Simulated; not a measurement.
# (CdO)1(HfN)2 [001] superlattice, started as rocksalt type: phonon inputs changed

Aim: a phonon run on (CdO)1(HfN)2 [001] superlattice, started as rocksalt type at the usual settings, then tests of other inputs against it.

Method: DFT LDA, scalar-relativistic, plane waves, PAW.

The structure was built from a prototype and need not be the compound's stable phase.

## 1. The starting structure

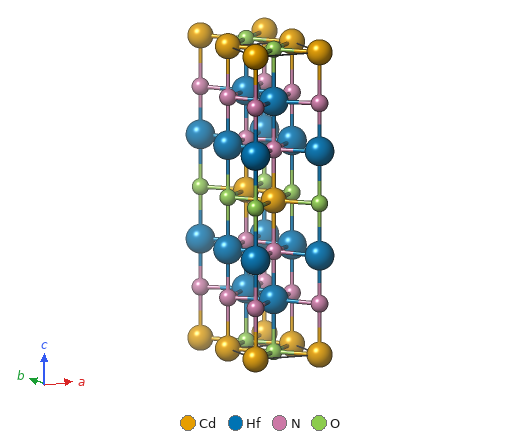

The cell as given, from a free direction (cadmium orange, hafnium blue, nitrogen pink, oxygen green). 1×2×1 cells are drawn. This picture shows the conventional cell, with its axes. Some periodic images of atoms are drawn too.

## 2. Zone-centre response

The cell comes from relaxations at this level that are not shown. The zone centre is the only wavevector solved here; it holds the modes that light can see, as far as symmetry allows. No field response is asked, since the mesh shows no gap.

input.yaml reads:

```yaml
crystal:
  lattice:
    - [2.241213448, 2.241213448, 0.0]
    - [-2.241213448, 2.241213448, 0.0]
    - [2.241213448, 0.0, 6.9784694909]
  atoms:
    - { symbol: Cd, position: [0.0, 0.0, 0.0] }
    - { symbol: Hf, position: [0.32736112, 0.67263888, 0.3452777599] }
    - { symbol: Hf, position: [0.67263888, 0.32736112, 0.6547222401] }
    - { symbol: "N", position: [0.8314756613, 0.1685243387, 0.3370486774] }
    - { symbol: "N", position: [0.1685243387, 0.8314756613, 0.6629513226] }
    - { symbol: O, position: [0.5, 0.5, 0.0] }
kpoints:
  mp_grid: { grid: [12, 12, 12] }
hamiltonian:
  xc: lda
scf:
  occupations: { method: methfessel_paxton, width: 0.2 }
output:
  eigenvalues: true
phonons:
  method: dfpt
```

The run is started by

```sh
dft run input.yaml --threads 8 --pin off --max-ram 14336MiB --backend cpu --events-out ev --progress --plain --runs-dir out
```

Numbers of over 12 decimals in the logs are rounded to 6 here.

The log of the run:

```text
Warning: crystal.symmetry: narrowed to the stabiliser of the run's FFT grids — unitary ops 16 → 4. A phonons.method: dfpt run fills in the rows of the dynamical matrix that it does not solve by its symmetry operations, which is exact only for operations that map its FFT grids onto themselves: filled in by any other, the frequencies could depend on the order in which like atoms are typed, or, by more than the grids' own error, on where the crystal sits among the grids' points. Excluded: 12 operations. The run can therefore solve more perturbations, solve them on more k-points, or both, and cost more. [rest of the remark cut]
Engine: dft, aarch64-unknown-linux-gnu
Pseudopotentials: kind: paw
Pseudopotential: Cd, paw, valence charge 20, recommended cutoff 420 eV (normal), Cd.paw
Pseudopotential: Hf, paw, valence charge 26, recommended cutoff 420 eV (normal), Hf.paw
Pseudopotential: N, paw, valence charge 5, recommended cutoff 420 eV (normal), N.paw
Pseudopotential: O, paw, valence charge 6, recommended cutoff 420 eV (normal), O.paw
Functional definition: SPW92
  exchange = slater_x
  correlation = pw_c
Crystal: 6 atoms, lattice volume = 70.106 Å³
Basis set: ecut = 420 eV, 1395 PW (Γ), exchange–correlation on 48×48×100 points (8 copies of the dense FFT grid, shifted against one another)
Bands: 53, of which v1, the nominal top of the filled ones, is band 44 counted from 1 (43 counted from 0)
Symmetry: 16 space group operations
k-points: 476 of 1728 (irreducible under 2 space group operations, time reversal used)
Non-local potential: Cd, projectors of the file, l = 0: 3, l = 1: 2, l = 2: 2, l = 3: 1
Non-local potential: Hf, projectors of the file, l = 0: 3, l = 1: 2, l = 2: 2, l = 3: 3
Non-local potential: N, projectors of the file, l = 0: 2, l = 1: 2, l = 2: 1
Non-local potential: O, projectors of the file, l = 0: 2, l = 1: 2, l = 2: 1
PAW form: soft (Blöchl's): semilocal exchange-correlation on the pseudo side does not see the compensation charge
PAW frozen core: Cd, regenerated for the run's functional, and the local potential with it (the file was generated under x = pbe(κ = 0.804, μ = 0.219515), c = pbe(β = 0.066725))
PAW frozen core: Hf, regenerated for the run's functional, and the local potential with it (the file was generated under x = pbe(κ = 0.804, μ = 0.219515), c = pbe(β = 0.066725))
PAW frozen core: N, regenerated for the run's functional, and the local potential with it (the file was generated under x = pbe(κ = 0.804, μ = 0.219515), c = pbe(β = 0.066725))
PAW frozen core: O, regenerated for the run's functional, and the local potential with it (the file was generated under x = pbe(κ = 0.804, μ = 0.219515), c = pbe(β = 0.066725))
PAW one-centre angular grid: Cd, 590 points (default); XC on 64 Gauss nodes
PAW one-centre angular grid: Hf, 590 points (default); XC on 64 Gauss nodes
PAW one-centre angular grid: N, 110 points (default); XC on 64 Gauss nodes
PAW one-centre angular grid: O, 110 points (default); XC on 64 Gauss nodes
Initial density: superposition of atomic densities (neutral atoms: chi_scale 0, normalization atom), corrected by the library's trained network
Initial wavefunctions: pseudopotential atomic-orbital guess
Functional: x = slater, c = lda
SCF iter   1: F=—  HF=-40381.197074 eV  |F-HF|=—  |Δ(HF+E_count)|=         —  Δρ=1.37e-2  dr2=1.58e-1  ethr=1.77e-3  ⟨swp⟩=5.1  Hψ=74985  notcnv=0  defer=6
preconditioner: auto → Kerker (q_TF=auto, 2.834 Å⁻¹)  [metal: Δε(μ)=0.084 eV  Ē_g=16.883 eV  σ=0.200 eV  W_gap=0.34  n_scr=26 (ndim 8)  ℏωp=38.7 eV  f_vac=0.000  D(μ)=1.40/eV (n_scr^D=4)]
SCF iter   2: F=—  HF=-40381.166308 eV  |F-HF|=—  |Δ(HF+E_count)|=   3.08e-2  S|Δr|=    0.00e0  Δρ=4.63e-3  dr2=2.26e-2  ethr=1.80e-4  ⟨swp⟩=2.0  Hψ=43555  notcnv=0  defer=7
SCF iter   3: F=—  HF=-40381.162883 eV  |F-HF|=—  |Δ(HF+E_count)|=   3.43e-3  S|Δr|=    0.00e0  Δρ=2.24e-3  dr2=1.09e-2  ethr=2.56e-5  ⟨swp⟩=2.1  Hψ=38036  notcnv=0  defer=9
SCF iter   4: F=—  HF=-40381.161189 eV  |F-HF|=—  |Δ(HF+E_count)|=   1.69e-3  S|Δr|=    0.00e0  Δρ=8.81e-4  dr2=3.31e-3  ethr=1.24e-5  ⟨swp⟩=1.9  Hψ=28465  notcnv=0  defer=9
SCF iter   5: F=—  HF=-40381.160520 eV  |F-HF|=—  |Δ(HF+E_count)|=   6.69e-4  S|Δr|=    0.00e0  Δρ=6.06e-4  dr2=8.83e-4  ethr=3.77e-6  ⟨swp⟩=2.0  Hψ=36235  notcnv=0  defer=9
SCF iter   6: F=—  HF=-40381.160274 eV  |F-HF|=—  |Δ(HF+E_count)|=   2.46e-4  S|Δr|=    0.00e0  Δρ=3.66e-4  dr2=2.12e-4  ethr=1.00e-6  ⟨swp⟩=2.0  Hψ=38435  notcnv=0  defer=8
SCF iter   7: F=—  HF=-40381.160226 eV  |F-HF|=—  |Δ(HF+E_count)|=   4.80e-5  S|Δr|=    0.00e0  Δρ=1.07e-4  dr2=7.28e-6  ethr=2.41e-7  ⟨swp⟩=2.0  Hψ=28670  notcnv=0  defer=8
SCF iter   8: F=—  HF=-40381.160231 eV  |F-HF|=—  |Δ(HF+E_count)|=   5.17e-6  S|Δr|=    0.00e0  Δρ=4.06e-5  dr2=1.12e-6  ethr=8.27e-9  ⟨swp⟩=2.2  Hψ=40677  notcnv=0  defer=8
SCF iter   9: F=—  HF=-40381.160231 eV  |F-HF|=—  |Δ(HF+E_count)|=   1.23e-7  S|Δr|=    0.00e0  Δρ=9.37e-6  dr2=5.35e-8  ethr=1.27e-9  ⟨swp⟩=2.2  Hψ=42721  notcnv=0  defer=8
SCF iter  10: F=—  HF=-40381.160231 eV  |F-HF|=—  |Δ(HF+E_count)|=   1.13e-8  S|Δr|=    0.00e0  Δρ=3.62e-6  dr2=7.60e-9  ethr=6.08e-11  ⟨swp⟩=2.0  Hψ=42148  notcnv=0  defer=8
SCF iter  11: F=—  HF=-40381.160231 eV  |F-HF|=—  |Δ(HF+E_count)|=   1.98e-9  S|Δr|=    0.00e0  Δρ=1.57e-6  dr2=1.35e-9  ethr=8.64e-12  ⟨swp⟩=2.0  Hψ=40845  notcnv=0  defer=8
SCF iter  12: F=—  HF=-40381.160231 eV  |F-HF|=—  |Δ(HF+E_count)|=  1.96e-10  S|Δr|=    0.00e0  Δρ=5.20e-7  dr2=1.92e-10  ethr=1.54e-12  ⟨swp⟩=2.0  Hψ=44858  notcnv=0  defer=8
SCF iter  13: F=—  HF=-40381.160231 eV  |F-HF|=—  |Δ(HF+E_count)|=  5.82e-11  S|Δr|=    0.00e0  Δρ=2.37e-7  dr2=3.79e-11  ethr=1.00e-12  ⟨swp⟩=2.0  Hψ=31001  notcnv=0  defer=8
SCF iter  14: F=-40381.160231 eV  HF=-40381.160231 eV  |F-HF|=7.28e-12  |Δ(HF+E_count)|=  2.18e-11  S|Δr|=    0.00e0  Δρ=5.28e-8  dr2=2.52e-12  ethr=1.00e-12  ⟨swp⟩=10.3  Hψ=122466  notcnv=0
SCF 1 converged in 14 iterations: F = -40381.160231 eV  dr2 = 2.52e-12
  greatest PAW one-centre occupation: 1.000 electrons in one spin orbital (limit 2), on the Cd atom at site 0 (counted from 0), in its partial waves of l = 0
DFPT response loops at Γ: preconditioner auto → Kerker (q_TF=auto, 2.834 Å⁻¹) (partly filled bands, converged f_vac=0.000); β = 1.00, the filter's whole step (`scf.mixing.beta` (0.50) is not read by the response loops under this deck's `scf.mixing.preconditioner`; to damp them name `kerker` or `kerker_dos`, under which they read `scf.mixing.beta`, and type it under 1.00, their step now; both keys bind the ground state too); Broyden in place of MSR1
SCF converged after 14 iterations
Stability not checked: this state was not tested for a lower state beside it, because cold or Methfessel-Paxton smearing, or corrected tetrahedra, fill the levels in a way that the test cannot read (fill_not_monotonic; see scf.lower_state_search)
Free energy (F): -40381.160231 eV
Harris-Foulkes:  -40381.160231 eV  (|F-HF|=7.28e-12)
Internal energy: -40381.160916 eV  (E = F + TS)
E sigma→0 (E₀):  -40381.160402 eV
Entropy (-TS):   0.000685 eV (0.114 meV/atom)
Fermi energy:    21.109958 eV
--- Per-component energies (eV) ---
  E_band       = -7.020584
  E_kinetic    = 1795.837484
  E_local      = -12760.612410  (includes V_loc(G=0)·N_el)
  E_nonlocal   = -2277.771022
  E_hartree    = 6015.137652
  E_xc         = -965.861021
  E_vxc        = -1005.003399  (∫ρ·V_xc dr)
  E_paw        = -17703.318524  (= ΣΔE_a)
  E_vpaw       = 2210.250786  (= ΣTr[D̂ρ^β])
  E_aug_tail   = 0.002634  (compensation charges beyond the density's cutoff)
  E_ewald      = -14490.513774
  E_core_change = 5.938064  (= ΣΔE_core)
  E_smearing   = 0.000685  (= −TS)
  E_closure    = 0.000000  (closes the sum)
  Σ components = -40381.160231   (vs F -40381.160231, Δ=0.00e0)
--- Band table (eV; the first three rows and the last of 476) ---
  k-point 0: bands = [... 40 lower, 17.8834, 17.8872, 18.1762, 18.1762, 19.8696, 20.0876, 22.1908, 22.1908, ... 5 higher]
  k-point 1: bands = [... 40 lower, 17.8790, 17.8893, 18.1792, 18.1792, 19.8666, 20.2443, 22.1994, 22.1994, ... 5 higher]
  k-point 2: bands = [... 40 lower, 17.8673, 17.8951, 18.1871, 18.1871, 19.8584, 20.6213, 22.2233, 22.2233, ... 5 higher]
  k-point 475: bands = [... 40 lower, 16.8177, 17.1454, 17.2218, 19.3295, 19.6068, 23.5314, 23.7033, 24.0235, ... 5 higher]
--- Phonons (Γ-DFPT): 12 representative perturbations + reference, on 476 of 1728 k-points (Σ response iterations 45) ---
  ASR residual: 5.223e-5 → 0.000e0 eV/Å²; symmetrization residual: 1.083e-5 eV/Å²
  The last average, over the group as it would stand without the narrowing to the FFT grids, took up to 1.087e-5 eV/Å² of the zone centre's force constants
  ASR residual per site (eV/Å²): 3.98e-5 3.38e-5 3.38e-5 1.06e-5 1.06e-5 5.22e-5
  Γ frequencies (cm⁻¹): 0.00 0.00 0.00 82.45 82.45 120.91 120.91 125.93 164.20 172.59 393.91 408.25 408.25 462.68 462.68 466.48 466.48 530.25
  non-analytic LO–TO correction: not included (Born effective charges unavailable; polar crystals: no LO–TO splitting at Γ)
```

Run time: 6.3 min. Hardware: 8 threads of Arm Neoverse V2, shared host; peak memory 5.4 GiB.

Numbers from this step:

```
volume per atom                                         : 11.68 Å³
gap on the k-mesh                                       : 0 eV
sum-rule residual before enforcement                    : 5.22e-5 eV/Å²
point group                                             : 4/mmm
highest optical mode at the zone centre (no LO-TO term) : 530.2 cm⁻¹
lowest optical zone-centre mode                         : 82.45 cm⁻¹
```

Patterns of degenerate modes are one choice out of their space. Modes at Γ, with each element's share of the kinetic energy:

```
mode  frequency (cm⁻¹)  symmetry  Cd %  Hf %  N %  O %
   1               0.0  acoustic    22    70    5    3
   2               0.0  acoustic    22    70    5    3
   3               0.0  acoustic    22    70    5    3
   4              82.5        Eu    69    23    2    6
   5              82.5        Eu    69    23    2    6
   6             120.9        Eg     0    95    5    0
   7             120.9        Eg     0    95    5    0
   8             125.9       A2u    43     3    2   51
   9             164.2       A1g     0    98    2    0
  10             172.6       A2u    34    24    1   41
  11             393.9       A1g     0     2   98    0
  12             408.2        Eu     9     0    0   91
  13             408.2        Eu     9     0    0   91
  14             462.7        Eg     0     5   95    0
  15             462.7        Eg     0     5   95    0
  16             466.5        Eu     0     8   92    0
  17             466.5        Eu     0     8   92    0
  18             530.2       A2u     1     3   91    5
```

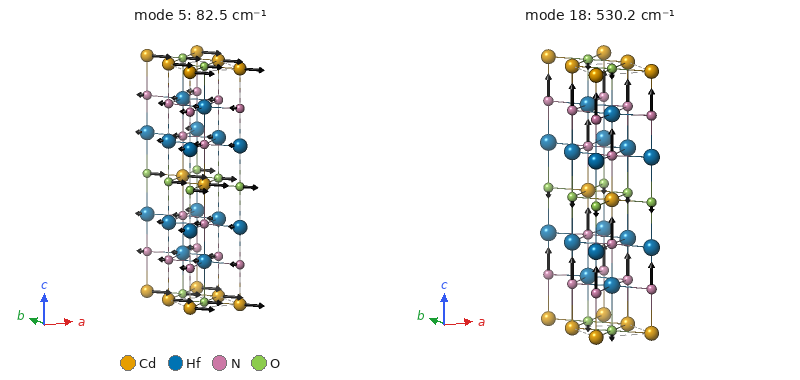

Displacement patterns of modes 5 and 18 at Γ; arrows are exaggerated. 1×2×1 conventional cells are drawn. Some periodic images of atoms are drawn too.

Before it was imposed, the acoustic sum rule was missed by 5.2e-5 eV/Å². Small misses are needed for a sound result but don't prove that mesh and cutoff are converged. The lowest optical mode is real, 82.5 cm⁻¹.

## 3. Test: a path without a q mesh

The change under test: a path without a q mesh. Against the base run the input also has a cap on SCF iterations.

input.yaml, as its differences from that of step 2:

```diff
@@ -18,2 +18,3 @@
   occupations: { method: methfessel_paxton, width: 0.2 }
+  max_iter: 60
 output:
@@ -22 +23,2 @@
   method: dfpt
+  qpath: { path: [[0, 0, 0], [0.5, 0, 0]], npoints: 10 }
```

The log of the run:

```text
Error: invalid value for `phonons.qpath`: set with method: dfpt but no qmesh — the dispersion is interpolated from the force constants that qmesh's solves give; without qmesh the run has at most the zone centre's force constants, and it interpolates nothing from them; set qmesh ([4, 4, 4], say), the mesh of wave vectors that is solved, alongside qpath
```

It took 0.02 s on 8 threads; peak memory 0.031 GiB.

The program refused the input before any cycle.

The program's message: “Error: invalid value for `phonons.qpath`: set with method: dfpt but no qmesh — the dispersion is interpolated from the force constants that qmesh's solves give; without qmesh the run has at most the z …”

The fault put into the input: a path without a q mesh.

## 4. Test: shifted k mesh

The change under test: shifted k mesh. A shifted mesh samples other points and can lower the symmetry. Against the base run the input also has a 2×2×2 q mesh.

input.yaml, the sections that differ from step 3:

```yaml
kpoints:
  mp_grid: { grid: [12, 12, 12], shift: [0.5, 0.5, 0.5] }
scf:
  occupations: { method: methfessel_paxton, width: 0.2 }
phonons:
  method: dfpt
  qmesh: [2, 2, 2]
  temperatures: { t_max: 1000, t_step: 50 }
  qpath:
    path:
      - [[0.0, 0.0, 0.0], [0.5, 0.5, 0.0], [0.5, 0.5, 0.25], [0.5, 0.0, 0.5], [0.0, 0.0, 0.0], [0.0, 0.0, 0.5], [0.47421388, 0.0, 0.73710694]]
      - [[0.52578612, 0.0, 0.26289306], [0.0, 0.0, 0.0]]
      - [[0.5, 0.5, 0.0], [0.52578612, 0.47421388, 0.02578612]]
      - [[0.47421388, 0.47421388, 0.5], [0.0, 0.0, 0.5]]
    npoints: 10
# crystal, hamiltonian, output: as in step 3
```

The log of the run:

```text
Warning: crystal.symmetry: narrowed to the stabiliser of the k-point mesh — unitary ops 16 → 8; excluded 8 operations that carry a point of the 12×12×12 mesh (shift [0.5, 0.5, 0.5]) off the mesh (the run samples exactly the mesh kpoints.mp_grid names, as under crystal.symmetry.detect: false, and its converged state has the mesh's symmetry, not the crystal's; ε∞, the Born charges and the force constants of a linear response (`dielectric:` by the response, `phonons.method: dfpt`) are averaged over those of the crystal's operations that the state keeps within a tolerance, where `mesh_tensors`, `unaveraged_element` or `gamma_mean_max_change_ev_ang2` stands beside them; [rest of the remark cut]
Warning: phonons: the dynamical matrix that this run interpolates holds no multipole term above the dipole-dipole one, and a site of this crystal is no centre of inversion, so its interpolated transverse optical and acoustic branches and sound speeds can stay off near Gamma, and the density of states and the thermodynamics with them. What a run solves at a wave vector of phonons.qpoints, Gamma apart, where the deck admits one, is free of this, and under fd what a larger phonons.supercell samples
Warning: crystal.symmetry: narrowed to the stabiliser of the run's FFT grids — unitary ops 8 → 4. A phonons.method: dfpt run fills in the rows of the dynamical matrix that it does not solve by its symmetry operations, which is exact only for operations that map its FFT grids onto themselves: filled in by any other, the frequencies could depend on the order in which like atoms are typed, or, by more than the grids' own error, on where the crystal sits among the grids' points. Excluded: 4 operations. The run can therefore solve more perturbations, solve them on more k-points, or both, and cost more. [rest of the remark cut]
[... 9 set-up lines as in the run before ...]
Crystal: 6 atoms, lattice volume = 70.106 Å³
Basis set: ecut = 420 eV, 1395 PW (Γ), exchange–correlation on 48×48×100 points (8 copies of the dense FFT grid, shifted against one another)
Bands: 53, of which v1, the nominal top of the filled ones, is band 44 counted from 1 (43 counted from 0)
Symmetry: 8 space group operations
k-points: 468 of 1728 (irreducible under 4 space group operations)
[... 2 set-up lines as in the run before ...]
[...]
[... 3 set-up lines as in the run before ...]
SCF iter   1: F=—  HF=-40381.203752 eV  |F-HF|=—  |Δ(HF+E_count)|=         —  Δρ=1.35e-2  dr2=1.41e-1  ethr=1.77e-3  ⟨swp⟩=5.1  Hψ=73524  notcnv=0  defer=4
preconditioner: auto → Kerker (q_TF=auto, 2.834 Å⁻¹)  [metal: Δε(μ)=0.028 eV  Ē_g=16.881 eV  σ=0.200 eV  W_gap=0.12  n_scr=26 (ndim 8)  ℏωp=38.7 eV  f_vac=0.000  D(μ)=1.45/eV (n_scr^D=4)]
SCF iter   2: F=—  HF=-40381.174735 eV  |F-HF|=—  |Δ(HF+E_count)|=   2.90e-2  S|Δr|=    0.00e0  Δρ=4.62e-3  dr2=1.72e-2  ethr=1.61e-4  ⟨swp⟩=2.0  Hψ=42811  notcnv=0  defer=5
SCF iter   3: F=—  HF=-40381.171857 eV  |F-HF|=—  |Δ(HF+E_count)|=   2.88e-3  S|Δr|=    0.00e0  Δρ=2.18e-3  dr2=7.49e-3  ethr=1.96e-5  ⟨swp⟩=2.5  Hψ=42487  notcnv=0  defer=5
SCF iter   4: F=—  HF=-40381.170677 eV  |F-HF|=—  |Δ(HF+E_count)|=   1.18e-3  S|Δr|=    0.00e0  Δρ=7.95e-4  dr2=2.19e-3  ethr=8.51e-6  ⟨swp⟩=2.5  Hψ=36161  notcnv=0  defer=10
SCF iter   5: F=—  HF=-40381.170233 eV  |F-HF|=—  |Δ(HF+E_count)|=   4.43e-4  S|Δr|=    0.00e0  Δρ=4.85e-4  dr2=7.01e-4  ethr=2.49e-6  ⟨swp⟩=2.0  Hψ=34900  notcnv=0  defer=10
SCF iter   6: F=—  HF=-40381.170062 eV  |F-HF|=—  |Δ(HF+E_count)|=   1.72e-4  S|Δr|=    0.00e0  Δρ=3.17e-4  dr2=2.03e-4  ethr=7.96e-7  ⟨swp⟩=2.0  Hψ=37647  notcnv=0  defer=10
SCF iter   7: F=—  HF=-40381.170012 eV  |F-HF|=—  |Δ(HF+E_count)|=   4.98e-5  S|Δr|=    0.00e0  Δρ=1.11e-4  dr2=9.86e-6  ethr=2.31e-7  ⟨swp⟩=2.0  Hψ=28280  notcnv=0  defer=10
SCF iter   8: F=—  HF=-40381.170017 eV  |F-HF|=—  |Δ(HF+E_count)|=   5.05e-6  S|Δr|=    0.00e0  Δρ=4.47e-5  dr2=1.66e-6  ethr=1.12e-8  ⟨swp⟩=2.0  Hψ=38428  notcnv=0  defer=10
SCF iter   9: F=—  HF=-40381.170013 eV  |F-HF|=—  |Δ(HF+E_count)|=   3.98e-6  S|Δr|=    0.00e0  Δρ=9.71e-6  dr2=6.78e-8  ethr=1.88e-9  ⟨swp⟩=2.8  Hψ=45829  notcnv=0  defer=9
SCF iter  10: F=—  HF=-40381.170013 eV  |F-HF|=—  |Δ(HF+E_count)|=   1.20e-8  S|Δr|=    0.00e0  Δρ=4.53e-6  dr2=1.22e-8  ethr=7.70e-11  ⟨swp⟩=2.0  Hψ=42601  notcnv=0  defer=9
[...]
SCF 1 converged in 15 iterations: F = -40381.170013 eV  dr2 = 3.27e-12
[...]
Symmetry: 4 space group operations
k-points: 476 of 1728
[...]
SCF 2 converged in 12 iterations: F = -40381.160231 eV  dr2 = 1.10e-12
phonons: the bands overlap, so this run is a metal and interpolates without the dipole-dipole term. If the crystal is really an insulator or semiconductor, its LO-TO splitting is missing
NSCF: frozen V_eff on 273 k-points
NSCF: frozen V_eff on 468 k-points
DFPT response loops at q = (0, 0, 0) (fractional): preconditioner auto → Kerker (q_TF=auto, 2.834 Å⁻¹) (partly filled bands, converged f_vac=0.000); β = 1.00, the filter's whole step (`scf.mixing.beta` (0.50) is not read by the response loops under this deck's `scf.mixing.preconditioner`; to damp them name `kerker` or `kerker_dos`, under which they read `scf.mixing.beta`, and type it under 1.00, their step now; both keys bind the ground state too); Broyden in place of MSR1
NSCF: frozen V_eff on 936 k-points
DFPT response loops at q = (0, 0, -0.5) (fractional): mixed as the last ones told, above
NSCF: frozen V_eff on 1728 k-points
DFPT response loops at q = (0, -0.5, 0) (fractional): mixed as the last ones told, above
NSCF: frozen V_eff on 1728 k-points
DFPT response loops at q = (0, -0.5, -0.5) (fractional): mixed as the last ones told, above
```

The job ended after 29 min (8 threads; peak memory 7.9 GiB).

The run was cut off at the time limit after its SCF cycle had converged; no result of it is taken.

The program's message: “Warning: rende”

## 5. Results

- highest optical mode at the zone centre (no LO-TO term), base: 530 cm⁻¹
- lowest optical zone-centre mode, base: 82.5 cm⁻¹

**Reading.** With a path without a q mesh the run was refused at the start: a path without a q mesh. With shifted k mesh the run was stopped at its time limit after 1732 s, which says nothing on the setting. With no gap, or one that is small against the smearing, the frequencies hang on the k mesh and the smearing, most of all near Kohn anomalies. Spin-orbit coupling is left out, which can matter for the heavy elements here. The starting cell was built on a prototype and not taken from a measurement, so the phase need not exist. These are harmonic frequencies at zero temperature: anharmonic shifts, linewidths and thermal expansion are left out.

[Logs are printed without paths, hosts, clocks, repeated set-up lines and the standing remarks that a program may print on its own settings, such as how far it seeks lower states.]

[Hosts, paths, dates, database ids (printed as entryN), source tags and the programs' standing remarks are cut or masked in the printed files.]
